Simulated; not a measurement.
A series of calculations on ZrSiH$_{5}$OCl$_{3}$

## 1. Relaxation

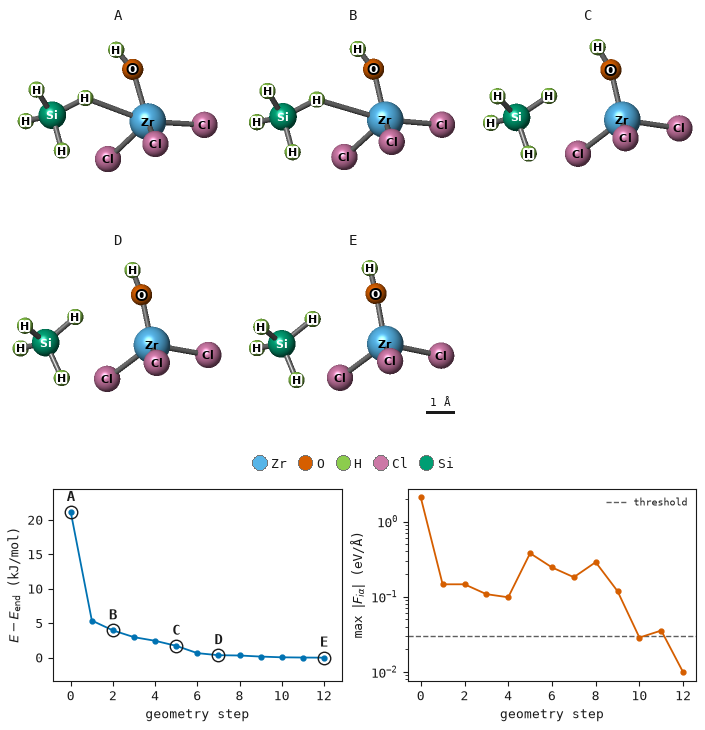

Frames of a relaxation of ZrSiH5OCl3, marked on the history of the run. The picture is a ball-and-stick view, seen at a tilt.

The run was meant to prepare an end point of a later path (reaction) calculation, from a guessed geometry; whether the relaxed structure still is that end point isn't judged here.

Method: RKS PBE-D4/def2-SVP.

The input:
```yaml
crystal:
  periodic: [false, false, false]
  atoms:
    - { symbol: Zr, position_ang: [-0.194906, 0.307929, -0.070743] }
    - { symbol: O, position_ang: [-0.493204, 0.297504, 1.908261] }
    - { symbol: H, position_ang: [-0.32948, -0.041632, 2.801811] }
    - { symbol: Cl, position_ang: [2.050411, 0.738862, -0.621356] }
    - { symbol: Cl, position_ang: [-1.469203, 2.062504, -0.956437] }
    - { symbol: Cl, position_ang: [-0.926287, -1.668616, -1.117823] }
    - { symbol: Si, position_ang: [1.611151, -2.707208, 1.396795] }
    - { symbol: H, position_ang: [0.689938, -3.889425, 1.32002] }
    - { symbol: H, position_ang: [2.449166, -2.608278, 0.156763] }
    - { symbol: H, position_ang: [2.498792, -2.821185, 2.606173] }
    - { symbol: H, position_ang: [0.797321, -1.478555, 1.554636] }
basis:
  gaussian: { orbitals: def2-SVP }
hamiltonian:
  xc: pbe
  dispersion: d4
relax:
  f_tol: 0.03
  max_steps: 50
```

Launched with:
```bash
dft run input.yaml --threads 4 --pin off --max-ram 5120MiB --backend cpu --events-out ev --progress --plain --runs-dir out
```

Q: What happens along the run?

A: Over 12 geometry steps the energy falls by 21.1 kJ/mol. Largest force component: 2.1 eV/Å at the start, 0.0099 eV/Å at the end. The largest move after the best rigid fit is that of H3, 0.84 Å. Largest moves by element: H 0.84 Å, O 0.35 Å, Cl 0.29 Å, Si 0.27 Å, Zr 0.13 Å. Among the contacts that change: Zr1–H11 2.611 → 3.077 Å, Zr1–O2 2.001 → 1.894 Å, Si7–H11 1.482 → 1.507 Å, Zr1–Cl5 2.342 → 2.350 Å. Among the angles between lasting bonds that change: Zr1–O2–H3 152.6° → 175.9°, O2–Zr1–Cl6 112.9° → 110.7°. From step 0 to 2: H3 moves most (0.27 Å), energy −17.2 kJ/mol. From step 2 to 5: H10 moves most (0.29 Å), energy −2.24 kJ/mol. From step 5 to 7: H3 moves most (0.22 Å), energy −1.36 kJ/mol. From step 7 to 12: H3 moves most (0.14 Å), energy −0.36 kJ/mol.

## 2. Relaxation

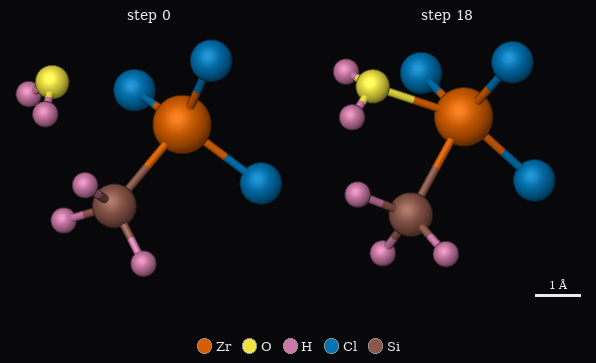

The structure of ZrSiH5OCl3 before (left) and after (right) a relaxation, at one scale.

A ball-and-stick model, seen at a tilt.

The run was meant to prepare an end point of a later path (reaction) calculation, from a guessed geometry; whether the relaxed structure still is that end point isn't judged here.

Theory: RKS PBE-D4/def2-SVP.

The input:
```yaml
crystal:
  periodic: [false, false, false]
  atoms:
    - { symbol: Zr, position_ang: [0.271415, -0.416481, -0.637821] }
    - { symbol: O, position_ang: [0.544394, 0.25686, 2.532675] }
    - { symbol: H, position_ang: [-0.316108, -0.08093, 2.848771] }
    - { symbol: Cl, position_ang: [2.025123, 1.121047, -0.763961] }
    - { symbol: Cl, position_ang: [-1.880202, 0.215319, 0.055122] }
    - { symbol: Cl, position_ang: [0.105006, -1.577217, -2.645481] }
    - { symbol: Si, position_ang: [1.071218, -2.394149, 0.916451] }
    - { symbol: H, position_ang: [-0.077053, -2.856596, 1.795338] }
    - { symbol: H, position_ang: [1.605089, -3.627667, 0.226365] }
    - { symbol: H, position_ang: [2.159184, -1.974185, 1.892114] }
    - { symbol: H, position_ang: [1.175633, -0.474102, 2.758528] }
basis:
  gaussian: { orbitals: def2-SVP }
hamiltonian:
  xc: pbe
  dispersion: d4
relax:
  f_tol: 0.03
  max_steps: 50
```

Launched with:
```bash
dft run input.yaml --threads 4 --pin off --max-ram 5120MiB --backend cpu --events-out ev --progress --plain --runs-dir out
```

Summarise the run.

Over 16 accepted moves (18 points after the start) the energy falls by 56.5 kJ/mol. Largest force component: 0.74 eV/Å at the start, 0.015 eV/Å at the end. The line search rejected the trial steps at points 5, 13 of the run, counted from 0. The forces were under the threshold at step 15 (counted from 0), but the run went on from there. H8 moves most after the best rigid fit: 0.89 Å. By element the largest moves are H 0.89 Å, Cl 0.60 Å, O 0.53 Å, Zr 0.42 Å, Si 0.22 Å. Some distances before and after: Zr1–O2 3.253 → 2.327 Å, Zr1–H3 3.552 → 2.862 Å, Zr1–H11 3.515 → 2.861 Å, Zr1–Si7 2.639 → 2.760 Å. New bonds form, among them: Zr1–O2 (3.25 → 2.33 Å). Among the angles between lasting bonds that change: Cl6–Zr1–Si7 99.0° → 87.6°, Cl5–Zr1–Si7 107.8° → 119.1°, Cl5–Zr1–Cl6 108.9° → 102.6°. Among other motions, groups turn about Zr1–Si7 by about 40°.

## 3. Path

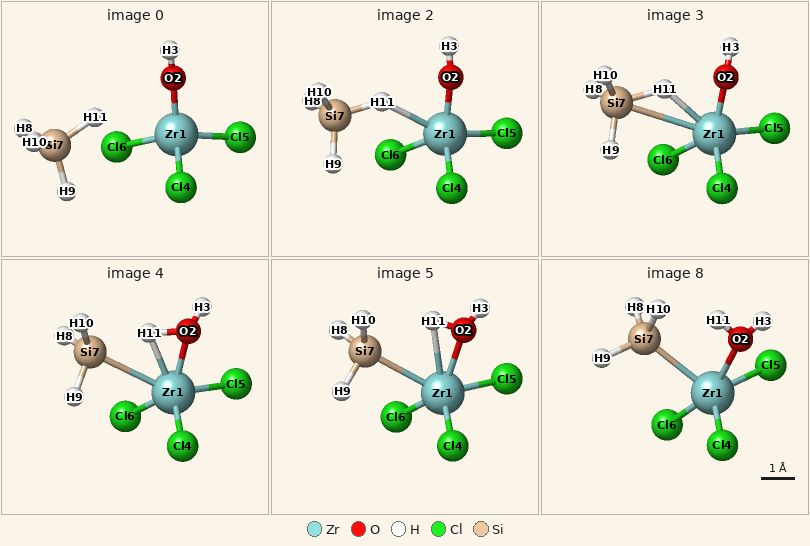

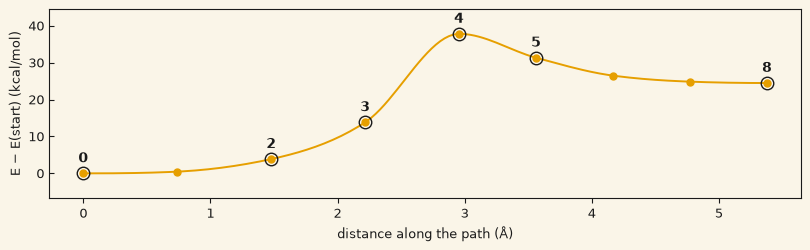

A nudged-elastic-band calculation for ZrSiH5OCl3, made up at the start of ZrHOCl₃ and SiH₄. Images are numbered from 0 (start) to 8 (end). The picture is a ball-and-stick view, seen at a tilt.

The calculation used RKS PBE-D4/def2-SVP. Settings: 7 movable images; climbing image; force threshold 0.05 eV/Å; iteration limit 60; starting path through a guess of the saddle point.

Q: What happens along the path, and what is the barrier?

A: The energy climbs by 37.8 kcal/mol to image 4 and then falls by 13.3 kcal/mol, so the end point sits at +24.5 kcal/mol. Breaking: Si7–H11 (1.51 → 1.90 at the top → 2.59 Å). Forming: O2–H11 (2.86 → 1.22 at the top → 0.99 Å), Zr1–Si7 (4.13 → 2.98 at the top → 2.76 Å). The band converged in 19 iterations. The largest component of the band force went from 9.8 to 0.038 eV/Å. The climbing image converged on the top of the path. Its vibrational analysis gives one imaginary mode (1021i cm⁻¹), as a transition state must have.

Limits of the set-up: the start holds two separate molecules, 2.9 Å apart at their closest, whose relative position is a soft coordinate.

Cost: 4.6 min on 4 threads of Arm Neoverse V2 (shared host), peak memory 0.25 GiB.
